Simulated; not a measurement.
BH5SO: molecular dynamics (part 1 of 3)

BH5SO, computed with RKS PBE0-D4/def2-SVP.

It belongs to a series of runs on one base structure; here: dynamics from the highest image of the converged band.

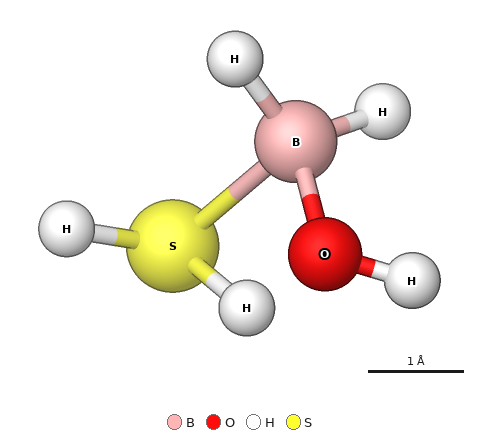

The input geometry (ball-and-stick view, seen at a tilt). Bond lengths as drawn: B–H 1.21 Å, B–O 1.52 Å, B–S 2.07 Å, H–O 0.96 Å and H–S 1.35 to 1.54 Å.

**The input**
```yaml
crystal:
  periodic: [false, false, false]
  atoms:
    - { symbol: B, position_ang: [0.083502, 0.228432, 0.28598] }
    - { symbol: O, position_ang: [-0.231727, -0.254751, 1.689981] }
    - { symbol: H, position_ang: [-1.076002, -0.720917, 1.707722] }
    - { symbol: H, position_ang: [1.229107, 0.036933, -0.04796] }
    - { symbol: H, position_ang: [-0.804024, 0.025279, -0.516097] }
    - { symbol: S, position_ang: [-0.101959, 2.2183, 0.821378] }
    - { symbol: H, position_ang: [1.166566, 2.408907, 1.247081] }
    - { symbol: H, position_ang: [-0.373162, 1.086118, 1.832613] }
basis:
  gaussian: { orbitals: def2-SVP }
hamiltonian:
  xc: pbe0
  dispersion: d4
md:
  timestep: 0.5
  n_steps: 200
  ensemble: nve
  temperature: 100.0
  initial_velocities: maxwell_boltzmann
  seed: 5489
```

Launch command:
```bash
dft run input.yaml --threads 1 --pin off --max-ram 2048MiB --backend cpu --events-out ev --progress --plain --runs-dir out
```

**Output**
```
Engine: dft, aarch64-unknown-linux-gnu
Functional definition: PBE0
  parameter a = 0.25
  parameter kappa = 0.804
  parameter beta = 0.06672455060314922
  exchange = (1 - a)*pbe_x(kappa = kappa, mu = beta*pi^2/3) + a*exact_x
  correlation = pbe_c(beta = beta)
757 factors; integrals over basis functions are off by at most 3.4e-4 eV
mean field evaluation 1: about -13624.1877 eV, gradient 4.0e1 eV
mean field evaluation 2: about -13619.5226 eV, gradient 6.4e1 eV
mean field evaluation 4: about -13627.5628 eV, gradient 1.8e0 eV
mean field evaluation 8: about -13627.6034 eV, gradient 1.2e-1 eV
mean field evaluation 16: about -13627.6035 eV, gradient 9.0e-6 eV
mean field -13627.60348106 eV, -500.8051908076 hartree, gradient 9.0e-6 eV, S^2 0.000000; 0 other end points of the search recorded, 0 dependent functions left out
the calculation of the forces begins
reference -13627.60350263 eV, -500.8051916003 hartree; 17, 17 occupied and 54, 54 virtual orbitals, 757 factors
md step     0: t =     0.00 fs  T =   100.0 K  F+E_penalty+E_count = -13627.70294040 eV  E_kin = 0.077556 eV  conserved = -13627.62538440 eV  (26 SCF iters)
these checks for a lower state are left out or cut short: starts, cluster_reference, orbital_swaps, neighbouring_geometries, increment
757 factors; integrals over basis functions are off by at most 3.4e-4 eV
mean field -13627.60225378 eV, -500.8051457058 hartree, gradient 1.0e-5 eV, S^2 0.000000; 0 other end points of the search recorded, 0 dependent functions left out
the calculation of the forces begins
reference -13627.60227533 eV, -500.8051464977 hartree; 17, 17 occupied and 54, 54 virtual orbitals, 757 factors
md step     1: t =     0.50 fs  T =    98.4 K  F+E_penalty+E_count = -13627.70167460 eV  E_kin = 0.076324 eV  conserved = -13627.62535018 eV  (31 SCF iters)
[... from here on the SCF iterations and repeated set-up lines of each step are left out, up to the last step ...]
md step     2: t =     1.00 fs  T =    94.5 K  F+E_penalty+E_count = -13627.69851861 eV  E_kin = 0.073258 eV  conserved = -13627.62526040 eV  (31 SCF iters)
md step     3: t =     1.50 fs  T =    89.9 K  F+E_penalty+E_count = -13627.69485893 eV  E_kin = 0.069705 eV  conserved = -13627.62515398 eV  (31 SCF iters)
md step     4: t =     2.00 fs  T =    86.7 K  F+E_penalty+E_count = -13627.69233167 eV  E_kin = 0.067251 eV  conserved = -13627.62508034 eV  (31 SCF iters)
md step     5: t =     2.50 fs  T =    86.4 K  F+E_penalty+E_count = -13627.69206920 eV  E_kin = 0.067000 eV  conserved = -13627.62506909 eV  (31 SCF iters)
md step     6: t =     3.00 fs  T =    89.1 K  F+E_penalty+E_count = -13627.69424998 eV  E_kin = 0.069139 eV  conserved = -13627.62511137 eV  (31 SCF iters)
md step     7: t =     3.50 fs  T =    94.2 K  F+E_penalty+E_count = -13627.69822804 eV  E_kin = 0.073060 eV  conserved = -13627.62516852 eV  (31 SCF iters)
md step     8: t =     4.00 fs  T =   100.5 K  F+E_penalty+E_count = -13627.70311769 eV  E_kin = 0.077919 eV  conserved = -13627.62519915 eV  (31 SCF iters)
md step     9: t =     4.50 fs  T =   107.3 K  F+E_penalty+E_count = -13627.70842915 eV  E_kin = 0.083246 eV  conserved = -13627.62518278 eV  (31 SCF iters)
md step    10: t =     5.00 fs  T =   115.1 K  F+E_penalty+E_count = -13627.71439513 eV  E_kin = 0.089269 eV  conserved = -13627.62512654 eV  (31 SCF iters)
md step    11: t =     5.50 fs  T =   124.9 K  F+E_penalty+E_count = -13627.72188424 eV  E_kin = 0.096830 eV  conserved = -13627.62505414 eV  (31 SCF iters)
md step    12: t =     6.00 fs  T =   138.0 K  F+E_penalty+E_count = -13627.73203845 eV  E_kin = 0.107044 eV  conserved = -13627.62499441 eV  (30 SCF iters)
md step    13: t =     6.50 fs  T =   155.8 K  F+E_penalty+E_count = -13627.74583467 eV  E_kin = 0.120865 eV  conserved = -13627.62497000 eV  (30 SCF iters)
md step    14: t =     7.00 fs  T =   178.9 K  F+E_penalty+E_count = -13627.76373583 eV  E_kin = 0.138741 eV  conserved = -13627.62499499 eV  (30 SCF iters)
md step    15: t =     7.50 fs  T =   206.8 K  F+E_penalty+E_count = -13627.78549426 eV  E_kin = 0.160420 eV  conserved = -13627.62507463 eV  (30 SCF iters)
md step    16: t =     8.00 fs  T =   238.4 K  F+E_penalty+E_count = -13627.81010131 eV  E_kin = 0.184889 eV  conserved = -13627.62521217 eV  (30 SCF iters)
md step    17: t =     8.50 fs  T =   271.3 K  F+E_penalty+E_count = -13627.83580445 eV  E_kin = 0.210391 eV  conserved = -13627.62541357 eV  (25 SCF iters, 3 dispersion substeps)
md step    18: t =     9.00 fs  T =   302.3 K  F+E_penalty+E_count = -13627.86010713 eV  E_kin = 0.234420 eV  conserved = -13627.62568694 eV  (29 SCF iters, 3 dispersion substeps)
md step    19: t =     9.50 fs  T =   327.2 K  F+E_penalty+E_count = -13627.87975924 eV  E_kin = 0.253737 eV  conserved = -13627.62602266 eV  (29 SCF iters, 3 dispersion substeps)
md step    20: t =    10.00 fs  T =   341.3 K  F+E_penalty+E_count = -13627.89104323 eV  E_kin = 0.264703 eV  conserved = -13627.62634008 eV  (29 SCF iters, 3 dispersion substeps)
md step    21: t =    10.50 fs  T =   341.2 K  F+E_penalty+E_count = -13627.89107229 eV  E_kin = 0.264634 eV  conserved = -13627.62643817 eV  (29 SCF iters, 3 dispersion substeps)
md step    22: t =    11.00 fs  T =   328.3 K  F+E_penalty+E_count = -13627.88065758 eV  E_kin = 0.254596 eV  conserved = -13627.62606143 eV  (29 SCF iters, 3 dispersion substeps)
md step    23: t =    11.50 fs  T =   312.5 K  F+E_penalty+E_count = -13627.86755082 eV  E_kin = 0.242361 eV  conserved = -13627.62518959 eV  (28 SCF iters, 3 dispersion substeps)
md step    24: t =    12.00 fs  T =   311.5 K  F+E_penalty+E_count = -13627.86594706 eV  E_kin = 0.241605 eV  conserved = -13627.62434203 eV  (28 SCF iters, 3 dispersion substeps)
md step    25: t =    12.50 fs  T =   340.7 K  F+E_penalty+E_count = -13627.88854433 eV  E_kin = 0.264226 eV  conserved = -13627.62431850 eV  (28 SCF iters, 3 dispersion substeps)
md step    26: t =    13.00 fs  T =   399.8 K  F+E_penalty+E_count = -13627.93538218 eV  E_kin = 0.310035 eV  conserved = -13627.62534713 eV  (29 SCF iters, 3 dispersion substeps)
md step    27: t =    13.50 fs  T =   469.7 K  F+E_penalty+E_count = -13627.99098394 eV  E_kin = 0.364242 eV  conserved = -13627.62674163 eV  (29 SCF iters, 3 dispersion substeps)
md step    28: t =    14.00 fs  T =   524.2 K  F+E_penalty+E_count = -13628.03416888 eV  E_kin = 0.406551 eV  conserved = -13627.62761837 eV  (29 SCF iters, 3 dispersion substeps)
md step    29: t =    14.50 fs  T =   545.7 K  F+E_penalty+E_count = -13628.05090940 eV  E_kin = 0.423259 eV  conserved = -13627.62765059 eV  (29 SCF iters, 3 dispersion substeps)
md step    30: t =    15.00 fs  T =   532.0 K  F+E_penalty+E_count = -13628.03965506 eV  E_kin = 0.412589 eV  conserved = -13627.62706590 eV  (28 SCF iters, 3 dispersion substeps)
md step    31: t =    15.50 fs  T =   492.9 K  F+E_penalty+E_count = -13628.00852089 eV  E_kin = 0.382269 eV  conserved = -13627.62625171 eV  (29 SCF iters, 3 dispersion substeps)
md step    32: t =    16.00 fs  T =   443.8 K  F+E_penalty+E_count = -13627.96965814 eV  E_kin = 0.344168 eV  conserved = -13627.62549046 eV  (29 SCF iters, 3 dispersion substeps)
md step    33: t =    16.50 fs  T =   399.6 K  F+E_penalty+E_count = -13627.93483617 eV  E_kin = 0.309924 eV  conserved = -13627.62491230 eV  (29 SCF iters, 3 dispersion substeps)
md step    34: t =    17.00 fs  T =   372.2 K  F+E_penalty+E_count = -13627.91320710 eV  E_kin = 0.288657 eV  conserved = -13627.62454986 eV  (29 SCF iters, 3 dispersion substeps)
md step    35: t =    17.50 fs  T =   369.0 K  F+E_penalty+E_count = -13627.91058118 eV  E_kin = 0.286173 eV  conserved = -13627.62440769 eV  (25 SCF iters, 3 dispersion substeps)
md step    36: t =    18.00 fs  T =   392.9 K  F+E_penalty+E_count = -13627.92922100 eV  E_kin = 0.304709 eV  conserved = -13627.62451171 eV  (29 SCF iters, 3 dispersion substeps)
md step    37: t =    18.50 fs  T =   441.6 K  F+E_penalty+E_count = -13627.96740907 eV  E_kin = 0.342479 eV  conserved = -13627.62492995 eV  (29 SCF iters, 3 dispersion substeps)
md step    38: t =    19.00 fs  T =   506.4 K  F+E_penalty+E_count = -13628.01851516 eV  E_kin = 0.392772 eV  conserved = -13627.62574322 eV  (29 SCF iters, 3 dispersion substeps)
md step    39: t =    19.50 fs  T =   571.4 K  F+E_penalty+E_count = -13628.07007977 eV  E_kin = 0.443142 eV  conserved = -13627.62693769 eV  (29 SCF iters, 3 dispersion substeps)
md step    40: t =    20.00 fs  T =   614.3 K  F+E_penalty+E_count = -13628.10461766 eV  E_kin = 0.476413 eV  conserved = -13627.62820440 eV  (29 SCF iters, 3 dispersion substeps)
md step    41: t =    20.50 fs  T =   614.0 K  F+E_penalty+E_count = -13628.10499095 eV  E_kin = 0.476213 eV  conserved = -13627.62877831 eV  (29 SCF iters, 3 dispersion substeps)
md step    42: t =    21.00 fs  T =   565.2 K  F+E_penalty+E_count = -13628.06608093 eV  E_kin = 0.438349 eV  conserved = -13627.62773183 eV  (29 SCF iters, 3 dispersion substeps)
md step    43: t =    21.50 fs  T =   492.8 K  F+E_penalty+E_count = -13628.00728450 eV  E_kin = 0.382157 eV  conserved = -13627.62512711 eV  (29 SCF iters, 3 dispersion substeps)
md step    44: t =    22.00 fs  T =   446.5 K  F+E_penalty+E_count = -13627.96921992 eV  E_kin = 0.346254 eV  conserved = -13627.62296565 eV  (29 SCF iters, 3 dispersion substeps)
md step    45: t =    22.50 fs  T =   464.7 K  F+E_penalty+E_count = -13627.98388992 eV  E_kin = 0.360404 eV  conserved = -13627.62348580 eV  (29 SCF iters, 3 dispersion substeps)
md step    46: t =    23.00 fs  T =   538.3 K  F+E_penalty+E_count = -13628.04363823 eV  E_kin = 0.417462 eV  conserved = -13627.62617581 eV  (29 SCF iters, 3 dispersion substeps)
md step    47: t =    23.50 fs  T =   618.5 K  F+E_penalty+E_count = -13628.10818129 eV  E_kin = 0.479681 eV  conserved = -13627.62850029 eV  (29 SCF iters, 3 dispersion substeps)
md step    48: t =    24.00 fs  T =   659.3 K  F+E_penalty+E_count = -13628.14037265 eV  E_kin = 0.511350 eV  conserved = -13627.62902238 eV  (29 SCF iters, 3 dispersion substeps)
md step    49: t =    24.50 fs  T =   645.5 K  F+E_penalty+E_count = -13628.12877315 eV  E_kin = 0.500656 eV  conserved = -13627.62811720 eV  (29 SCF iters, 3 dispersion substeps)
md step    50: t =    25.00 fs  T =   590.1 K  F+E_penalty+E_count = -13628.08436895 eV  E_kin = 0.457650 eV  conserved = -13627.62671920 eV  (29 SCF iters, 3 dispersion substeps)
md step    51: t =    25.50 fs  T =   518.1 K  F+E_penalty+E_count = -13628.02731090 eV  E_kin = 0.401856 eV  conserved = -13627.62545493 eV  (29 SCF iters, 3 dispersion substeps)
md step    52: t =    26.00 fs  T =   454.3 K  F+E_penalty+E_count = -13627.97692430 eV  E_kin = 0.352358 eV  conserved = -13627.62456581 eV  (29 SCF iters, 3 dispersion substeps)
md step    53: t =    26.50 fs  T =   416.7 K  F+E_penalty+E_count = -13627.94724637 eV  E_kin = 0.323141 eV  conserved = -13627.62410501 eV  (25 SCF iters, 3 dispersion substeps)
md step    54: t =    27.00 fs  T =   414.6 K  F+E_penalty+E_count = -13627.94564643 eV  E_kin = 0.321551 eV  conserved = -13627.62409556 eV  (30 SCF iters, 3 dispersion substeps)
md step    55: t =    27.50 fs  T =   448.2 K  F+E_penalty+E_count = -13627.97222557 eV  E_kin = 0.347637 eV  conserved = -13627.62458831 eV  (29 SCF iters, 3 dispersion substeps)
md step    56: t =    28.00 fs  T =   507.3 K  F+E_penalty+E_count = -13628.01909716 eV  E_kin = 0.393465 eV  conserved = -13627.62563253 eV  (29 SCF iters, 3 dispersion substeps)
md step    57: t =    28.50 fs  T =   571.0 K  F+E_penalty+E_count = -13628.07003393 eV  E_kin = 0.442881 eV  conserved = -13627.62715272 eV  (29 SCF iters, 3 dispersion substeps)
md step    58: t =    29.00 fs  T =   610.8 K  F+E_penalty+E_count = -13628.10240030 eV  E_kin = 0.473676 eV  conserved = -13627.62872443 eV  (29 SCF iters, 3 dispersion substeps)
md step    59: t =    29.50 fs  T =   599.8 K  F+E_penalty+E_count = -13628.09456547 eV  E_kin = 0.465180 eV  conserved = -13627.62938573 eV  (29 SCF iters, 3 dispersion substeps)
md step    60: t =    30.00 fs  T =   532.1 K  F+E_penalty+E_count = -13628.04067734 eV  E_kin = 0.412654 eV  conserved = -13627.62802360 eV  (29 SCF iters, 3 dispersion substeps)
md step    61: t =    30.50 fs  T =   439.3 K  F+E_penalty+E_count = -13627.96554860 eV  E_kin = 0.340693 eV  conserved = -13627.62485596 eV  (29 SCF iters, 3 dispersion substeps)
md step    62: t =    31.00 fs  T =   381.5 K  F+E_penalty+E_count = -13627.91836454 eV  E_kin = 0.295848 eV  conserved = -13627.62251644 eV  (29 SCF iters, 3 dispersion substeps)
md step    63: t =    31.50 fs  T =   399.9 K  F+E_penalty+E_count = -13627.93369687 eV  E_kin = 0.310148 eV  conserved = -13627.62354860 eV  (29 SCF iters, 3 dispersion substeps)
md step    64: t =    32.00 fs  T =   476.5 K  F+E_penalty+E_count = -13627.99639834 eV  E_kin = 0.369580 eV  conserved = -13627.62681878 eV  (29 SCF iters, 3 dispersion substeps)
md step    65: t =    32.50 fs  T =   551.7 K  F+E_penalty+E_count = -13628.05709696 eV  E_kin = 0.427908 eV  conserved = -13627.62918899 eV  (29 SCF iters, 3 dispersion substeps)
md step    66: t =    33.00 fs  T =   577.0 K  F+E_penalty+E_count = -13628.07680547 eV  E_kin = 0.447462 eV  conserved = -13627.62934337 eV  (29 SCF iters, 3 dispersion substeps)
md step    67: t =    33.50 fs  T =   542.4 K  F+E_penalty+E_count = -13628.04867038 eV  E_kin = 0.420638 eV  conserved = -13627.62803265 eV  (29 SCF iters, 3 dispersion substeps)
md step    68: t =    34.00 fs  T =   468.1 K  F+E_penalty+E_count = -13627.98946196 eV  E_kin = 0.363071 eV  conserved = -13627.62639103 eV  (29 SCF iters, 3 dispersion substeps)
md step    69: t =    34.50 fs  T =   384.2 K  F+E_penalty+E_count = -13627.92303450 eV  E_kin = 0.297964 eV  conserved = -13627.62507048 eV  (29 SCF iters, 3 dispersion substeps)
md step    70: t =    35.00 fs  T =   316.4 K  F+E_penalty+E_count = -13627.86963140 eV  E_kin = 0.245360 eV  conserved = -13627.62427158 eV  (29 SCF iters, 3 dispersion substeps)
md step    71: t =    35.50 fs  T =   281.0 K  F+E_penalty+E_count = -13627.84191143 eV  E_kin = 0.217921 eV  conserved = -13627.62398999 eV  (25 SCF iters, 3 dispersion substeps)
md step    72: t =    36.00 fs  T =   284.0 K  F+E_penalty+E_count = -13627.84444291 eV  E_kin = 0.220257 eV  conserved = -13627.62418640 eV  (30 SCF iters, 3 dispersion substeps)
md step    73: t =    36.50 fs  T =   321.4 K  F+E_penalty+E_count = -13627.87410241 eV  E_kin = 0.249252 eV  conserved = -13627.62485009 eV  (30 SCF iters, 3 dispersion substeps)
md step    74: t =    37.00 fs  T =   379.6 K  F+E_penalty+E_count = -13627.92035808 eV  E_kin = 0.294385 eV  conserved = -13627.62597275 eV  (29 SCF iters, 3 dispersion substeps)
md step    75: t =    37.50 fs  T =   436.4 K  F+E_penalty+E_count = -13627.96585080 eV  E_kin = 0.338427 eV  conserved = -13627.62742376 eV  (29 SCF iters, 3 dispersion substeps)
md step    76: t =    38.00 fs  T =   464.7 K  F+E_penalty+E_count = -13627.98917235 eV  E_kin = 0.360437 eV  conserved = -13627.62873507 eV  (29 SCF iters, 3 dispersion substeps)
md step    77: t =    38.50 fs  T =   443.3 K  F+E_penalty+E_count = -13627.97281178 eV  E_kin = 0.343835 eV  conserved = -13627.62897717 eV  (29 SCF iters, 3 dispersion substeps)
md step    78: t =    39.00 fs  T =   373.8 K  F+E_penalty+E_count = -13627.91715381 eV  E_kin = 0.289896 eV  conserved = -13627.62725797 eV  (29 SCF iters, 3 dispersion substeps)
md step    79: t =    39.50 fs  T =   293.6 K  F+E_penalty+E_count = -13627.85185991 eV  E_kin = 0.227711 eV  conserved = -13627.62414913 eV  (29 SCF iters, 3 dispersion substeps)
md step    80: t =    40.00 fs  T =   261.0 K  F+E_penalty+E_count = -13627.82475018 eV  E_kin = 0.202455 eV  conserved = -13627.62229550 eV  (30 SCF iters, 3 dispersion substeps)
md step    81: t =    40.50 fs  T =   308.7 K  F+E_penalty+E_count = -13627.86314523 eV  E_kin = 0.239440 eV  conserved = -13627.62370562 eV  (30 SCF iters, 3 dispersion substeps)
md step    82: t =    41.00 fs  T =   411.7 K  F+E_penalty+E_count = -13627.94620568 eV  E_kin = 0.319286 eV  conserved = -13627.62691955 eV  (29 SCF iters, 3 dispersion substeps)
md step    83: t =    41.50 fs  T =   510.6 K  F+E_penalty+E_count = -13628.02506394 eV  E_kin = 0.395989 eV  conserved = -13627.62907488 eV  (29 SCF iters, 3 dispersion substeps)
md step    84: t =    42.00 fs  T =   560.6 K  F+E_penalty+E_count = -13628.06395816 eV  E_kin = 0.434803 eV  conserved = -13627.62915544 eV  (29 SCF iters, 3 dispersion substeps)
md step    85: t =    42.50 fs  T =   553.9 K  F+E_penalty+E_count = -13628.05754389 eV  E_kin = 0.429617 eV  conserved = -13627.62792672 eV  (29 SCF iters, 3 dispersion substeps)
md step    86: t =    43.00 fs  T =   509.7 K  F+E_penalty+E_count = -13628.02174617 eV  E_kin = 0.395326 eV  conserved = -13627.62642016 eV  (29 SCF iters, 3 dispersion substeps)
md step    87: t =    43.50 fs  T =   455.6 K  F+E_penalty+E_count = -13627.97856429 eV  E_kin = 0.353349 eV  conserved = -13627.62521568 eV  (29 SCF iters, 3 dispersion substeps)
md step    88: t =    44.00 fs  T =   415.2 K  F+E_penalty+E_count = -13627.94650704 eV  E_kin = 0.322018 eV  conserved = -13627.62448898 eV  (30 SCF iters, 3 dispersion substeps)
```

Run time: the PBE0-D4/def2-SVP dynamics run behind this (8 atoms in its input) took 7 min of wall time on one thread of Arm Neoverse V1, with a peak memory of 0.12 GiB. The host was shared with other jobs. The program was a development build.
